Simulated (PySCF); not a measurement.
**C₄H₇NSi: core binding energies at several levels of theory**

How much do the core binding energies of C₄H₇NSi (`C#CC/C=N/[SiH3]`) depend on the level of theory, and what does each level cost?

The runs use PySCF 2.14.0, with density-fitted response routines of our own; the level of theory stands in each step. All values are computed, except where a source is named. Atoms are numbered from 0 throughout.

## Step 1: Starting geometry

13 atoms, charge 0, multiplicity 1; geometry from: GFN2-xTB. The atoms were then displaced at random by about 0.01 Å, so the start is not that level's minimum.

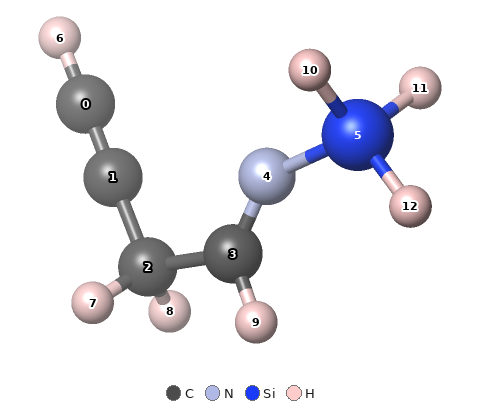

The starting geometry (carbon dark grey, nitrogen light blue, silicon blue, hydrogen pink), atoms numbered.

## Step 2: Geometry optimisation at PBE0-D3(BJ)/def2-SVP

Job settings and geometry (Å):

```
{"job": {"xc": "PBE0", "basis": "def2-SVP", "d3": "d3bj", "grid": 1, "shake": 0.01, "kind": "geom"}, "charge": 0, "multiplicity": 1}
C     -2.186290     1.798990     0.210100
C     -1.922100     0.663850     0.108810
C     -1.571270    -0.730610    -0.008040
C     -0.032310    -0.943990    -0.056360
N      0.754030    -0.016520    -0.048190
Si     2.460080     0.142470    -0.088330
H     -2.452010     2.836210     0.290070
H     -1.937350    -1.279970     0.849850
H     -1.996610    -1.151680    -0.886250
H      0.215050    -2.012180    -0.097590
H      2.762250     0.844520     1.161110
H      2.702020     0.932700    -1.282210
H      3.210330    -1.100670    -0.163310
```

Started as:

```bash
$ OMP_NUM_THREADS=1 python probes_run.py task.json out
```

This one command runs all jobs of the session in turn.

The program printed:

```text
step   0  E = -500.16237124  max force = 0.092121
step   1  E = -500.17400390  max force = 0.009232
step   2  E = -500.17440453  max force = 0.009801
step   3  E = -500.17470210  max force = 0.009632
step   4  E = -500.17514648  max force = 0.004040
step   5  E = -500.17528123  max force = 0.001961
step   6  E = -500.17533785  max force = 0.000373
step   7  E = -500.17534035  max force = 0.000149
optimisation converged
```

Run time: 66 s. Hardware: 1 thread of Arm Neoverse N1, shared host; peak memory 0.51 GiB.

Along the way:

```
step  energy from step 0 (eV)  largest force component (eV/Å)
   0                   0.0000                          4.7371
   1                  -0.3165                          0.4747
   2                  -0.3274                          0.5040
   3                  -0.3355                          0.4953
   4                  -0.3476                          0.2077
   5                  -0.3513                          0.1008
   6                  -0.3528                          0.0192
   7                  -0.3529                          0.0077
```

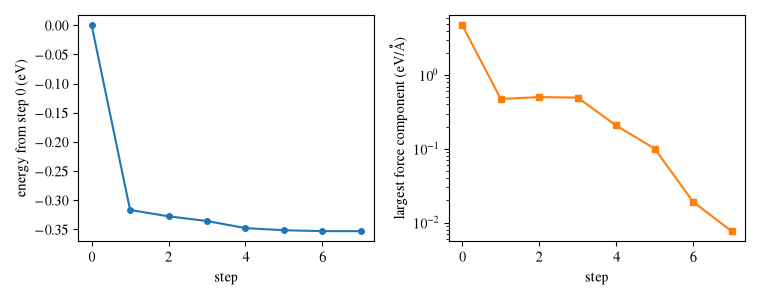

Energy and force, step by step.

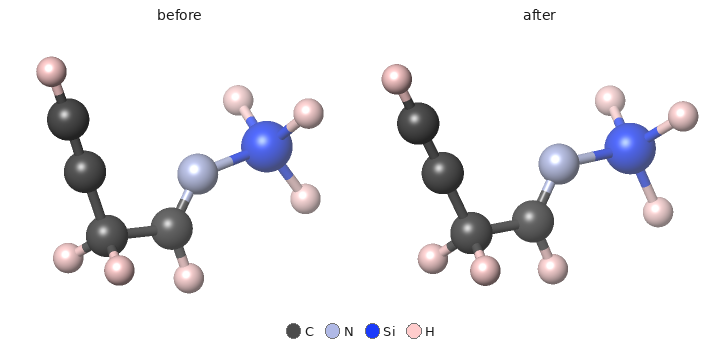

The geometry before (left) and after (right).

Distances of close pairs at the start and the end, largest changes first:

```
   bond  before (Å)  after (Å)  change (Å)
Si5–H12       1.454      1.504      +0.050
  C2–C3       1.554      1.509      -0.045
  C3–N4       1.216      1.260      +0.044
  C2–H8       1.063      1.106      +0.044
  C0–C1       1.170      1.209      +0.040
Si5–H11       1.452      1.491      +0.039
 N4–Si5       1.714      1.751      +0.037
Si5–H10       1.465      1.491      +0.026
```

The end geometry stands in the next job.

```
                         at the end point                value
  point group (found at 0.08 Å tolerance)                   Cs
rotational constants (GHz, main isotopes)  7.413, 1.281, 1.114
                        dipole moment (D)                 1.81
```

## Step 3: X-ray photoelectron lines: SCAN, X2C

Job settings and geometry (Å):

```
{"job": {"kind": "xps"}, "charge": 0, "multiplicity": 1}
C     -2.194226     1.535741     0.689835
C     -1.746033     0.416529     0.593134
C     -1.225736    -0.934932     0.475155
C      0.276575    -1.052594     0.392810
N      1.063464    -0.068347     0.413688
Si     2.808709    -0.165047     0.316640
H     -2.583605     2.532981     0.776165
H     -1.564458    -1.553393     1.327376
H     -1.649325    -1.431825    -0.418068
H      0.618930    -2.110426     0.309378
H      3.381379     0.453198     1.546422
H      3.254659     0.609003    -0.877035
H      3.298908    -1.581754     0.200692
```

Level: delta-SCF UKS SCAN, pcX-2 on the ionised atom, pcseg-1 elsewhere, spin-free X2C.

The program printed:

```text
ground state, core basis on atom 0 (C), 154 functions
  cycle   1  E = -501.20287705  |g| = 5.68e-01
  cycle   2  E = -501.01314528  |g| = 1.02e+00
  cycle   3  E = -501.26859817  |g| = 2.45e-01
  cycle   4  E = -501.28318356  |g| = 4.92e-02
  cycle   5  E = -501.28327358  |g| = 4.87e-02
  cycle   6  E = -501.28386394  |g| = 9.37e-03
  cycle   7  E = -501.28388826  |g| = 3.10e-03
  cycle   8  E = -501.28388728  |g| = 1.16e-03
  cycle   9  E = -501.28388851  |g| = 1.42e-04
  E(ground) = -501.32620250 Eh
hole in C 1s of atom 0
  cycle   1  E = -490.04643973  |g| = 1.50e+00
  cycle   2  E = -485.49819912  |g| = 2.53e+00
  cycle   3  E = -489.55572840  |g| = 1.22e+00
  cycle   4  E = -490.53674656  |g| = 3.84e-01
  cycle   5  E = -490.58019581  |g| = 2.93e-01
  cycle   6  E = -490.61488464  |g| = 1.02e-01
  cycle   7  E = -490.62013408  |g| = 3.12e-02
  cycle   8  E = -490.62066527  |g| = 1.62e-02
  cycle   9  E = -490.62083696  |g| = 1.03e-02
  cycle  10  E = -490.62096848  |g| = 4.38e-03
  cycle  11  E = -490.62102857  |g| = 2.60e-03
  cycle  12  E = -490.62103605  |g| = 1.02e-03
  cycle  13  E = -490.62103726  |g| = 4.11e-04
  E(ion) = -490.66209465 Eh   <S^2> = 0.8379   hole on atom = 1.000   binding energy = 290.185 eV
ground state, core basis on atom 1 (C), 154 functions
  cycle   1  E = -501.28419365  |g| = 6.44e-02
  cycle   2  E = -501.28248446  |g| = 8.70e-02
  cycle   3  E = -501.28380534  |g| = 4.99e-02
  cycle   4  E = -501.28444190  |g| = 8.92e-03
  cycle   5  E = -501.28446038  |g| = 2.84e-03
  cycle   6  E = -501.28446359  |g| = 3.52e-04
  E(ground) = -501.32706301 Eh
hole in C 1s of atom 1
  cycle   1  E = -490.03576478  |g| = 1.51e+00
  cycle   2  E = -484.54964490  |g| = 2.68e+00
  cycle   3  E = -489.22931508  |g| = 1.27e+00
  cycle   4  E = -490.50439684  |g| = 4.02e-01
  cycle   5  E = -490.55289335  |g| = 3.00e-01
  cycle   6  E = -490.59712844  |g| = 1.01e-01
  cycle   7  E = -490.60110717  |g| = 5.67e-02
  cycle   8  E = -490.60283861  |g| = 1.31e-02
  cycle   9  E = -490.60309230  |g| = 1.12e-02
  cycle  10  E = -490.60328776  |g| = 6.94e-03
  cycle  11  E = -490.60339822  |g| = 4.37e-03
  cycle  12  E = -490.60342083  |g| = 1.38e-03
  cycle  13  E = -490.60342358  |g| = 4.71e-04
  E(ion) = -490.64451592 Eh   <S^2> = 0.8696   hole on atom = 1.000   binding energy = 290.687 eV
ground state, core basis on atom 2 (C), 154 functions
  cycle   1  E = -501.27994328  |g| = 5.94e-02
  cycle   2  E = -501.27946856  |g| = 4.76e-02
  cycle   3  E = -501.27919144  |g| = 5.70e-02
  cycle   4  E = -501.28004003  |g| = 1.09e-02
  cycle   5  E = -501.28006847  |g| = 2.08e-03
  cycle   6  E = -501.28006921  |g| = 2.69e-04
  E(ground) = -501.32182389 Eh
hole in C 1s of atom 2
  cycle   1  E = -489.99032816  |g| = 1.51e+00
  cycle   2  E = -488.73536163  |g| = 2.14e+00
  cycle   3  E = -490.20175439  |g| = 8.27e-01
  cycle   4  E = -490.41028466  |g| = 5.33e-01
  cycle   5  E = -490.55415915  |g| = 8.20e-02
  cycle   6  E = -490.55490236  |g| = 6.79e-02
  cycle   7  E = -490.55700487  |g| = 1.96e-02
  cycle   8  E = -490.55720974  |g| = 6.55e-03
  cycle   9  E = -490.55725129  |g| = 3.09e-03
  cycle  10  E = -490.55727068  |g| = 2.32e-03
  cycle  11  E = -490.55728942  |g| = 1.61e-03
  cycle  12  E = -490.55730266  |g| = 1.02e-03
  cycle  13  E = -490.55730935  |g| = 5.48e-04
  cycle  14  E = -490.55731117  |g| = 2.67e-04
  E(ion) = -490.59813090 Eh   <S^2> = 0.7751   hole on atom = 1.000   binding energy = 291.807 eV
ground state, core basis on atom 3 (C), 154 functions
  cycle   1  E = -501.28272343  |g| = 5.73e-02
  cycle   2  E = -501.28267441  |g| = 2.13e-02
  cycle   3  E = -501.28252161  |g| = 3.34e-02
  cycle   4  E = -501.28276478  |g| = 7.38e-03
  cycle   5  E = -501.28277700  |g| = 1.28e-03
  cycle   6  E = -501.28277751  |g| = 6.24e-04
  cycle   7  E = -501.28277741  |g| = 6.61e-05
  E(ground) = -501.32447727 Eh
hole in C 1s of atom 3
  cycle   1  E = -489.96375867  |g| = 1.51e+00
  cycle   2  E = -487.22071096  |g| = 2.51e+00
  cycle   3  E = -490.09055024  |g| = 8.54e-01
  cycle   4  E = -490.39648217  |g| = 5.62e-01
  cycle   5  E = -490.50072542  |g| = 2.99e-01
  cycle   6  E = -490.54310705  |g| = 7.90e-02
  cycle   7  E = -490.54490345  |g| = 5.40e-02
  cycle   8  E = -490.54645311  |g| = 1.41e-02
  cycle   9  E = -490.54669701  |g| = 7.19e-03
  cycle  10  E = -490.54684584  |g| = 5.00e-03
  cycle  11  E = -490.54692642  |g| = 3.01e-03
  cycle  12  E = -490.54694823  |g| = 1.47e-03
  cycle  13  E = -490.54695227  |g| = 5.97e-04
  cycle  14  E = -490.54695244  |g| = 4.52e-04
  E(ion) = -490.58716316 Eh   <S^2> = 0.8395   hole on atom = 1.000   binding energy = 292.177 eV
ground state, core basis on atom 4 (N), 154 functions
  cycle   1  E = -501.29498751  |g| = 7.53e-02
  cycle   2  E = -501.29465767  |g| = 4.55e-02
  cycle   3  E = -501.29421565  |g| = 6.27e-02
  cycle   4  E = -501.29510072  |g| = 9.60e-03
  cycle   5  E = -501.29511960  |g| = 3.64e-03
  cycle   6  E = -501.29512296  |g| = 6.61e-04
  cycle   7  E = -501.29512459  |g| = 1.19e-04
  E(ground) = -501.33538011 Eh
hole in N 1s of atom 4
  cycle   1  E = -485.71717115  |g| = 1.86e+00
  cycle   2  E = -483.69099401  |g| = 2.44e+00
  cycle   3  E = -485.99848810  |g| = 8.52e-01
  cycle   4  E = -486.30625919  |g| = 5.35e-01
  cycle   5  E = -486.37436858  |g| = 3.57e-01
  cycle   6  E = -486.43412348  |g| = 1.45e-01
  cycle   7  E = -486.44405624  |g| = 2.08e-02
  cycle   8  E = -486.44428315  |g| = 6.07e-03
  cycle   9  E = -486.44430583  |g| = 2.48e-03
  cycle  10  E = -486.44430958  |g| = 9.33e-04
  cycle  11  E = -486.44431072  |g| = 4.92e-04
  E(ion) = -486.48406663 Eh   <S^2> = 0.7769   hole on atom = 1.000   binding energy = 404.125 eV
ground state, core basis on atom 5 (Si), 165 functions
  cycle   1  E = -501.37601209  |g| = 2.88e-01
  cycle   2  E = -501.37603665  |g| = 4.33e-02
  cycle   3  E = -501.37569347  |g| = 5.00e-02
  cycle   4  E = -501.37608411  |g| = 2.59e-02
  cycle   5  E = -501.37623804  |g| = 3.63e-03
  cycle   6  E = -501.37624221  |g| = 1.43e-03
  cycle   7  E = -501.37624125  |g| = 2.51e-04
  E(ground) = -501.37655582 Eh
hole in Si 1s of atom 5
  cycle   1  E = -432.44425362  |g| = 4.35e+00
  cycle   2  E = -427.32271810  |g| = 3.00e+00
  cycle   3  E = -405.13388547  |g| = 4.75e+00
  cycle   4  E = -432.93386784  |g| = 8.77e-01
  cycle   5  E = -433.39335324  |g| = 4.44e-01
  cycle   6  E = -433.44366152  |g| = 3.31e-01
  cycle   7  E = -433.49263358  |g| = 1.22e-01
  cycle   8  E = -433.49957846  |g| = 4.32e-02
  cycle   9  E = -433.50040547  |g| = 1.94e-02
  cycle  10  E = -433.50053213  |g| = 1.22e-02
  cycle  11  E = -433.50061357  |g| = 2.28e-03
  cycle  12  E = -433.50061661  |g| = 6.77e-04
  cycle  13  E = -433.50061728  |g| = 2.50e-04
  E(ion) = -433.50854878 Eh   <S^2> = 0.7524   hole on atom = 1.000   binding energy = 1846.783 eV
hole in Si 2p of atom 5
  cycle   1  E = -497.10355396  |g| = 1.23e+00
  cycle   2  E = -495.15009007  |g| = 1.66e+00
  cycle   3  E = -497.05449680  |g| = 7.30e-01
  cycle   4  E = -497.38661169  |g| = 2.54e-01
  cycle   5  E = -497.39801241  |g| = 2.37e-01
  cycle   6  E = -497.42456655  |g| = 5.17e-02
  cycle   7  E = -497.42540669  |g| = 3.64e-02
  cycle   8  E = -497.42606433  |g| = 1.02e-02
  cycle   9  E = -497.42611409  |g| = 3.90e-03
  cycle  10  E = -497.42612016  |g| = 1.03e-03
  cycle  11  E = -497.42612192  |g| = 2.75e-04
  E(ion) = -497.43797394 Eh   <S^2> = 0.7520   hole on atom = 1.002   binding energy = 107.174 eV
  2p3/2 = 106.944 eV   2p1/2 = 107.567 eV
```

Wall time 72 s (1 thread of Arm Neoverse N1, shared host); peak memory 0.54 GiB.

Binding energies by hole, beside the orbital energy of the ground state; the difference holds orbital relaxation and, for a density functional, its self-interaction error:

```
       hole  stands for               environment  ΔSCF (eV; 2p as the shell's mean)  −ε (eV)   ⟨S²⟩
  C1s on C0          C0    terminal alkyne carbon                             290.19    273.4  0.838
  C1s on C1          C1             alkyne carbon                  290.69 (doubtful)    273.7  0.870
  C1s on C2          C2       propargylic sp3 CH2                             291.81    274.9  0.775
  C1s on C3          C3                C=N carbon                             292.18    275.6  0.840
  N1s on N4          N4            imine nitrogen                             404.12    385.7  0.777
Si1s on Si5         Si5  silicon bonded to N, 3 H                            1846.78   1793.5  0.752
Si2p on Si5         Si5  silicon bonded to N, 3 H                             107.15     96.3  0.752
```

Doubtful: the ion did not converge, its hole moved, or its ⟨S²⟩ is well above 0.75. Rows just under that mark are hardly safer.

With the spin-orbit splitting: Si5 2p3/2 106.94, 2p1/2 107.57 eV. The table gives each 2p level as the mean over the whole 2p shell (two parts 2p3/2, one part 2p1/2), which differs a little from the single hole in the log.

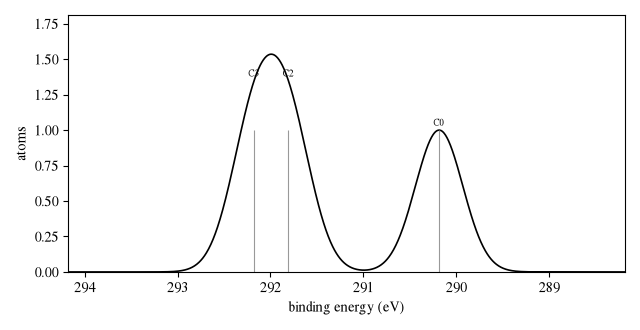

The C1s photoelectron lines, weighted by the number of atoms. Only 3 of the 4 C atoms are covered by sound results. Lines are broadened to a width of 0.60 eV (Gaussian).

## Step 4: Core-electron binding energies: B3LYP, X2C

The job, as its differences from that of step 3:

```diff
@@ -1,2 +1,2 @@
-{"job": {"kind": "xps"}, "charge": 0, "multiplicity": 1}
+{"job": {"kind": "xps", "xc": "B3LYP"}, "charge": 0, "multiplicity": 1}
 C     -2.194226     1.535741     0.689835
```

Method: delta-SCF UKS B3LYP, pcX-2 on the ionised atom, pcseg-1 elsewhere, spin-free X2C.

The program printed:

```text
ground state, core basis on atom 0 (C), 154 functions
  cycle   1  E = -501.36535134  |g| = 5.25e-01
  cycle   2  E = -501.23034133  |g| = 9.20e-01
  cycle   3  E = -501.42702509  |g| = 1.67e-01
  cycle   4  E = -501.43347455  |g| = 4.53e-02
  cycle   5  E = -501.43373608  |g| = 3.41e-02
  cycle   6  E = -501.43401779  |g| = 3.85e-03
  cycle   7  E = -501.43402134  |g| = 7.63e-04
  cycle   8  E = -501.43402188  |g| = 2.33e-04
  E(ground) = -501.43345063 Eh
hole in C 1s of atom 0
  cycle   1  E = -490.19914147  |g| = 1.51e+00
  cycle   2  E = -487.89272639  |g| = 2.26e+00
  cycle   3  E = -490.46529845  |g| = 7.40e-01
  cycle   4  E = -490.63936805  |g| = 5.17e-01
  cycle   5  E = -490.74291720  |g| = 2.04e-01
  cycle   6  E = -490.76113867  |g| = 5.90e-02
  cycle   7  E = -490.76295923  |g| = 1.12e-02
  cycle   8  E = -490.76302614  |g| = 9.67e-03
  cycle   9  E = -490.76308660  |g| = 3.24e-03
  cycle  10  E = -490.76310964  |g| = 1.63e-03
  cycle  11  E = -490.76311891  |g| = 7.25e-04
  cycle  12  E = -490.76311907  |g| = 2.60e-04
  E(ion) = -490.76249891 Eh   <S^2> = 0.7803   hole on atom = 1.000   binding energy = 290.371 eV
ground state, core basis on atom 1 (C), 154 functions
  cycle   1  E = -501.43441727  |g| = 4.61e-02
  cycle   2  E = -501.43395772  |g| = 4.82e-02
  cycle   3  E = -501.43427057  |g| = 3.24e-02
  cycle   4  E = -501.43452991  |g| = 4.40e-03
  cycle   5  E = -501.43453639  |g| = 1.04e-03
  cycle   6  E = -501.43453526  |g| = 9.35e-05
  E(ground) = -501.43404267 Eh
hole in C 1s of atom 1
  cycle   1  E = -490.18950330  |g| = 1.52e+00
  cycle   2  E = -488.49436827  |g| = 2.20e+00
  cycle   3  E = -490.61073095  |g| = 4.82e-01
  cycle   4  E = -490.64649140  |g| = 4.65e-01
  cycle   5  E = -490.73927311  |g| = 1.09e-01
  cycle   6  E = -490.74427727  |g| = 4.39e-02
  cycle   7  E = -490.74522590  |g| = 1.60e-02
  cycle   8  E = -490.74539612  |g| = 7.89e-03
  cycle   9  E = -490.74547504  |g| = 3.71e-03
  cycle  10  E = -490.74553253  |g| = 1.67e-03
  cycle  11  E = -490.74553980  |g| = 5.62e-04
  cycle  12  E = -490.74554008  |g| = 2.28e-04
  E(ion) = -490.74501481 Eh   <S^2> = 0.7873   hole on atom = 1.000   binding energy = 290.863 eV
ground state, core basis on atom 2 (C), 154 functions
  cycle   1  E = -501.42948888  |g| = 4.26e-02
  cycle   2  E = -501.42947010  |g| = 1.74e-02
  cycle   3  E = -501.42948787  |g| = 1.50e-02
  cycle   4  E = -501.42953451  |g| = 5.18e-03
  cycle   5  E = -501.42954083  |g| = 4.71e-04
  E(ground) = -501.42908119 Eh
hole in C 1s of atom 2
  cycle   1  E = -490.14572343  |g| = 1.52e+00
  cycle   2  E = -489.27479779  |g| = 1.95e+00
  cycle   3  E = -490.50189519  |g| = 6.47e-01
  cycle   4  E = -490.60881795  |g| = 4.45e-01
  cycle   5  E = -490.70310095  |g| = 4.85e-02
  cycle   6  E = -490.70365701  |g| = 3.46e-02
  cycle   7  E = -490.70419197  |g| = 8.88e-03
  cycle   8  E = -490.70423167  |g| = 1.54e-03
  cycle   9  E = -490.70423453  |g| = 6.26e-04
  cycle  10  E = -490.70423542  |g| = 3.12e-04
  E(ion) = -490.70377984 Eh   <S^2> = 0.7596   hole on atom = 1.000   binding energy = 291.850 eV
ground state, core basis on atom 3 (C), 154 functions
  cycle   1  E = -501.43267167  |g| = 4.53e-02
  cycle   2  E = -501.43254488  |g| = 3.14e-02
  cycle   3  E = -501.43263254  |g| = 2.47e-02
  cycle   4  E = -501.43275832  |g| = 7.19e-03
  cycle   5  E = -501.43277080  |g| = 6.86e-04
  cycle   6  E = -501.43277030  |g| = 2.99e-04
  E(ground) = -501.43213663 Eh
hole in C 1s of atom 3
  cycle   1  E = -490.11941459  |g| = 1.52e+00
  cycle   2  E = -487.75830562  |g| = 2.40e+00
  cycle   3  E = -490.38814423  |g| = 7.12e-01
  cycle   4  E = -490.59372231  |g| = 4.74e-01
  cycle   5  E = -490.67138293  |g| = 1.96e-01
  cycle   6  E = -490.68821153  |g| = 5.89e-02
  cycle   7  E = -490.68953906  |g| = 2.90e-02
  cycle   8  E = -490.68996052  |g| = 7.31e-03
  cycle   9  E = -490.69001312  |g| = 2.78e-03
  cycle  10  E = -490.69003326  |g| = 1.80e-03
  cycle  11  E = -490.69004427  |g| = 7.39e-04
  cycle  12  E = -490.69004687  |g| = 2.36e-04
  E(ion) = -490.68947093 Eh   <S^2> = 0.7799   hole on atom = 1.000   binding energy = 292.323 eV
ground state, core basis on atom 4 (N), 154 functions
  cycle   1  E = -501.44369515  |g| = 5.76e-02
  cycle   2  E = -501.44314237  |g| = 5.81e-02
  cycle   3  E = -501.44361925  |g| = 3.42e-02
  cycle   4  E = -501.44386621  |g| = 3.72e-03
  cycle   5  E = -501.44387033  |g| = 1.76e-03
  cycle   6  E = -501.44387067  |g| = 1.82e-04
  E(ground) = -501.44318971 Eh
hole in N 1s of atom 4
  cycle   1  E = -485.87694509  |g| = 1.87e+00
  cycle   2  E = -484.10532400  |g| = 2.41e+00
  cycle   3  E = -486.29092021  |g| = 7.11e-01
  cycle   4  E = -486.50798480  |g| = 4.25e-01
  cycle   5  E = -486.56496001  |g| = 2.41e-01
  cycle   6  E = -486.59071107  |g| = 9.63e-02
  cycle   7  E = -486.59488656  |g| = 1.02e-02
  cycle   8  E = -486.59495023  |g| = 3.88e-03
  cycle   9  E = -486.59496285  |g| = 1.08e-03
  cycle  10  E = -486.59496424  |g| = 4.93e-04
  E(ion) = -486.59434394 Eh   <S^2> = 0.7647   hole on atom = 1.000   binding energy = 404.058 eV
ground state, core basis on atom 5 (Si), 165 functions
  cycle   1  E = -501.49913696  |g| = 1.67e-01
  cycle   2  E = -501.49906981  |g| = 5.22e-02
  cycle   3  E = -501.49879154  |g| = 5.65e-02
  cycle   4  E = -501.49940351  |g| = 1.69e-02
  cycle   5  E = -501.49946279  |g| = 2.66e-03
  cycle   6  E = -501.49946569  |g| = 7.63e-04
  cycle   7  E = -501.49946525  |g| = 2.04e-04
  E(ground) = -501.49914046 Eh
hole in Si 1s of atom 5
  cycle   1  E = -432.60422621  |g| = 4.39e+00
  cycle   2  E = -431.09126816  |g| = 2.41e+00
  cycle   3  E = -423.69033524  |g| = 2.88e+00
  cycle   4  E = -433.59118377  |g| = 3.94e-01
  cycle   5  E = -433.65288504  |g| = 2.22e-01
  cycle   6  E = -433.67033206  |g| = 1.26e-01
  cycle   7  E = -433.67833013  |g| = 3.44e-02
  cycle   8  E = -433.67892379  |g| = 1.68e-02
  cycle   9  E = -433.67906589  |g| = 6.13e-03
  cycle  10  E = -433.67908001  |g| = 3.49e-03
  cycle  11  E = -433.67908652  |g| = 5.65e-04
  cycle  12  E = -433.67908608  |g| = 1.25e-04
  E(ion) = -433.67879145 Eh   <S^2> = 0.7519   hole on atom = 1.000   binding energy = 1845.486 eV
hole in Si 2p of atom 5
  cycle   1  E = -497.23355264  |g| = 1.22e+00
  cycle   2  E = -496.61706178  |g| = 1.26e+00
  cycle   3  E = -497.41888858  |g| = 4.57e-01
  cycle   4  E = -497.54798715  |g| = 1.44e-01
  cycle   5  E = -497.55276494  |g| = 1.23e-01
  cycle   6  E = -497.55942046  |g| = 2.82e-02
  cycle   7  E = -497.55972469  |g| = 1.59e-02
  cycle   8  E = -497.55984211  |g| = 4.83e-03
  cycle   9  E = -497.55985301  |g| = 1.84e-03
  cycle  10  E = -497.55985480  |g| = 5.16e-04
  cycle  11  E = -497.55985503  |g| = 1.43e-04
  E(ion) = -497.55958771 Eh   <S^2> = 0.7523   hole on atom = 1.002   binding energy = 107.201 eV
  2p3/2 = 106.975 eV   2p1/2 = 107.594 eV
```

Run time: 90 s. Hardware: 1 thread of Arm Neoverse N1, shared host; peak memory 0.62 GiB.

The holes in one table. −ε is the ground-state orbital energy:

```
       hole  stands for               environment  ΔSCF (eV; 2p as the shell's mean)  −ε (eV)   ⟨S²⟩
  C1s on C0          C0    terminal alkyne carbon                             290.37    276.8  0.780
  C1s on C1          C1             alkyne carbon                             290.86    277.1  0.787
  C1s on C2          C2       propargylic sp3 CH2                             291.85    278.1  0.760
  C1s on C3          C3                C=N carbon                             292.32    278.9  0.780
  N1s on N4          N4            imine nitrogen                             404.06    389.5  0.765
Si1s on Si5         Si5  silicon bonded to N, 3 H                            1845.49   1803.1  0.752
Si2p on Si5         Si5  silicon bonded to N, 3 H                             107.18     99.0  0.752
```

With the spin-orbit splitting: Si5 2p3/2 106.98, 2p1/2 107.59 eV. The table gives each 2p level as the mean over the whole 2p shell (two parts 2p3/2, one part 2p1/2), which differs a little from the single hole in the log.

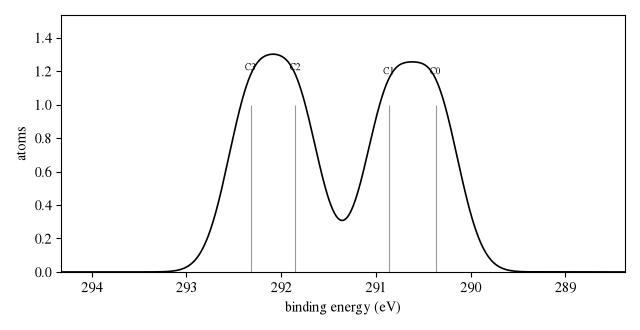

The C1s photoelectron lines, weighted by the number of atoms. Lines are broadened to a width of 0.60 eV (Gaussian).

(Part 1 of 4 ends here.)
